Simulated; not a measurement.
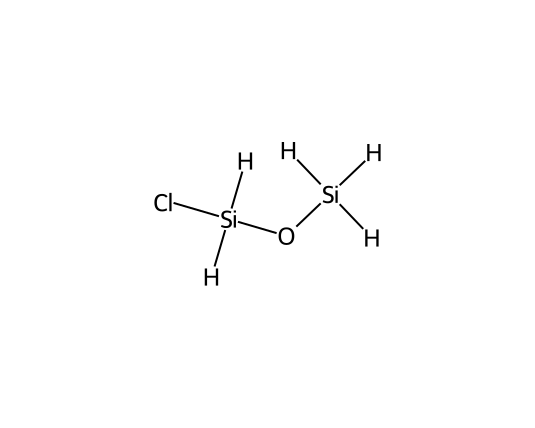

The picture comes from a calculation with the program.

2D structure.

Give its SMILES.

Answer. [SiH3]O[SiH2]Cl

Give the formula, hydrogens included.

Answer. ClH5OSi2.

An optimisation with PBE0-D4/def2-TZVP gave a structure of which point group?

Answer. C1. Other conformers may differ.

Timing: the run behind this (9 atoms in its input) took 53 s on 4 threads (processor not recorded). The program was a development build.
